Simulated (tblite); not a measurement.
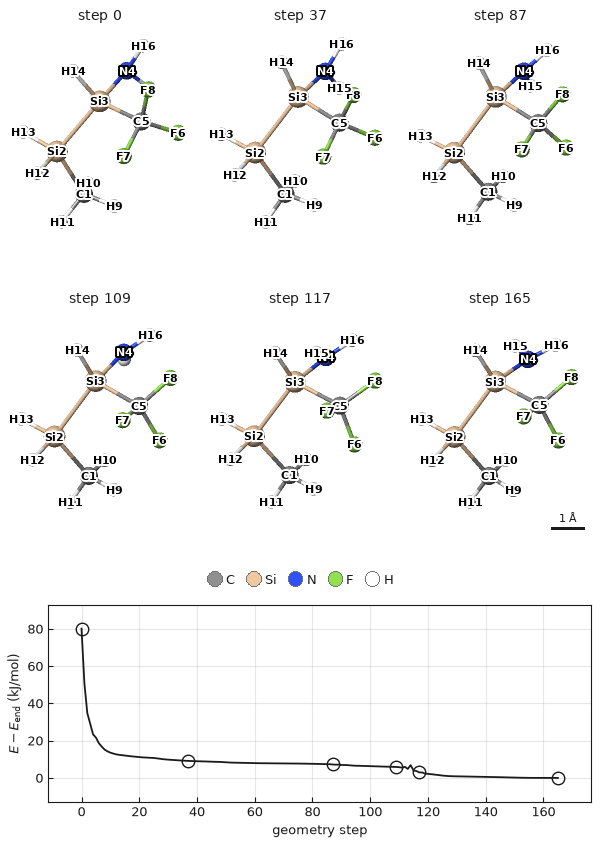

Frames of a relaxation of C2H8F3NSi2, marked on the history of the run. Style: ball-and-stick. Shown from a free direction.

Theory: GFN2-xTB geometry optimisation, gas phase in tblite. 

### Describe the path.

The energy falls by 80.1 kJ/mol in 165 geometry steps. The largest move after the best rigid fit is that of H15, 1.33 Å. By element the largest moves are H 1.33 Å, F 1.01 Å, N 0.20 Å, Si 0.17 Å, C 0.16 Å. Some distances before and after: Si2–Si3 2.191 → 2.313 Å, Si3–C5 1.875 → 1.948 Å, Si3–N4 1.780 → 1.718 Å, N4–H16 1.050 → 1.009 Å. Among the angles between lasting bonds that change: Si3–N4–H16 108.4° → 120.9°, Si2–Si3–H14 107.2° → 119.1°, N4–Si3–H14 106.3° → 115.0°. Among other motions, groups turn about Si3–C5 by about 40°. Cost: 2.1 s on 1 thread of Arm Neoverse N1 (shared host). From step 0 to 37: H14 moves most (0.39 Å), energy −71.0 kJ/mol. From step 37 to 87: F atoms move most (0.43 Å), energy −1.90 kJ/mol. From step 87 to 109: F7 moves most (0.44 Å), energy −1.34 kJ/mol. From step 109 to 117: F and H atoms move most (0.34 Å), energy −2.92 kJ/mol. From step 117 to 165: F8 moves most (0.25 Å), energy −2.97 kJ/mol.

```csv
step,"E − E(0), kJ/mol"
0,0.00
1,-29.44
2,-45.28
3,-51.13
4,-56.74
5,-58.49
6,-61.47
7,-63.33
8,-64.89
9,-65.87
10,-66.54
18,-68.63
26,-69.57
34,-70.75
43,-71.28
51,-71.84
59,-72.18
67,-72.27
75,-72.41
83,-72.65
92,-73.23
100,-73.80
108,-74.16
116,-76.42
124,-78.63
132,-79.33
141,-79.59
149,-79.91
157,-80.10
165,-80.13
```
